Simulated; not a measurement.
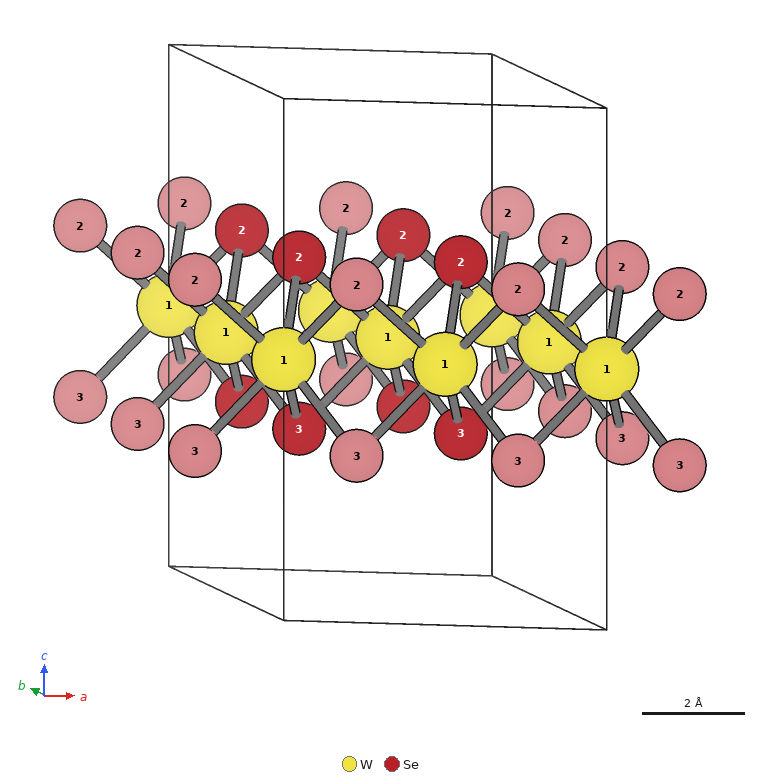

**Figure 1.** The structure as given in the input (ball-and-stick view of the 2 × 2 repeat of the cell, with the vacuum cut short, seen slightly off an axis; neighbours outside the cell are drawn fainter; atoms are numbered from 1 in the order of the input).

Single-point calculation, with input and output: WSe2

System: WSe2 (slab, 3 atoms in the cell).
Method: DFT, PBE, dispersion d3bj, paw_fr, spin-orbit coupling.

The run did not end well. Figures and captions count atoms from 1; the log counts them from 0 in places.

**Input**
```yaml
crystal:
  lattice:
    - [3.2199750632, 0.0, 0.0]
    - [-1.6099875316, 2.7885802042, 0.0]
    - [0.0, 0.0, 32.0]
  atoms:
    - { symbol: W, position: [0.0, 0.0, 0.5] }
    - { symbol: Se, position: [0.3333333333, 0.6666666667, 0.5534313107] }
    - { symbol: Se, position: [0.3333333333, 0.6666666667, 0.4465686893] }
  periodic: [true, true, false]
  symmetry: { detect: false }
basis:
  ecutwfc: 420
kpoints:
  mp_grid: { grid: [12, 12, 1] }
hamiltonian:
  xc: pbe
  dispersion: d3bj
  pseudopotentials: { kind: paw_fr }
scf:
  occupations: { method: gaussian, width: 0.02 }
output:
  forces: true
  eigenvalues: true
  stress: true
magnetization:
  noncollinear: true
  spin_orbit: true
```

Machine: 1 thread of Intel Xeon @ 2.70GHz, 189 GiB of memory available, shared host.

Launch command:
```bash
dft run input.yaml --threads 1 --pin off --max-ram 2560MiB --backend cpu --events-out ev --progress --plain --runs-dir out
```

**What the program printed**
```
Engine: dft, x86_64-unknown-linux-gnu
Pseudopotentials: kind: paw_fr
Pseudopotential: W, paw_fr, valence charge 14, recommended cutoff 420 eV (normal), W.paw#standard-fr
Pseudopotential: Se, paw_fr, valence charge 16, recommended cutoff 420 eV (normal), Se.paw#standard-fr
Functional definition: PBE
  parameter kappa = 0.804
  parameter beta = 0.06672455060314922
  exchange = pbe_x(kappa = kappa, mu = beta*pi^2/3)
  correlation = pbe_c(beta = beta)
non-collinear run that drives no moment, with spin-orbit: no starting moment large enough to seed its density (crystal.atoms[].spin), no starting occupations that ask for one, no magnetisation constraint and no magnetic field, so the semilocal B_xc is pinned to zero
Crystal: 3 atoms, lattice volume = 287.333 Å³
Basis set: ecut = 420 eV, 5699 PW (Γ), exchange–correlation on 48×48×432 points (8 copies of the dense FFT grid, shifted against one another)
Bands: 56, of which v1, the nominal top of the filled ones, is band 46 counted from 1 (45 counted from 0)
Symmetry: 1 space group operations
k-points: 144
Projection manifold: j_resolved (fully-relativistic pseudo-atomic orbitals)
Non-local potential: W, projectors of the file, l = 0: 3, l = 1: 4, l = 2: 4, l = 3: 2
Non-local potential: Se, projectors of the file, l = 0: 2, l = 1: 4, l = 2: 6, l = 3: 2
PAW form: soft (Blöchl's): semilocal exchange-correlation on the pseudo side does not see the compensation charge
PAW one-centre angular grid: W, 590 points (default); XC on 64 Gauss nodes
PAW one-centre angular grid: Se, 590 points (default); XC on 96 Gauss nodes
Initial density: superposition of atomic densities (neutral atoms: chi_scale 0, normalization atom)
Initial wavefunctions: pseudopotential atomic-orbital guess
Functional: x = pbe(κ = 0.804, μ = 0.2195149727645171), c = pbe(β = 0.06672455060314922)
```

**What the run reported**

```csv
quantity,value
outcome,stopped at the time limit
wall time,2 min
peak memory,2.1 GiB
```

**What went wrong**

Settings chosen away from the usual ones: crystal.symmetry set to {"detect": false}; hamiltonian.pseudopotentials set to {"kind": "paw_fr"}; magnetization set to {"noncollinear": true, "spin_orbit": true}. The run was cut off by its time limit, so the output is incomplete.
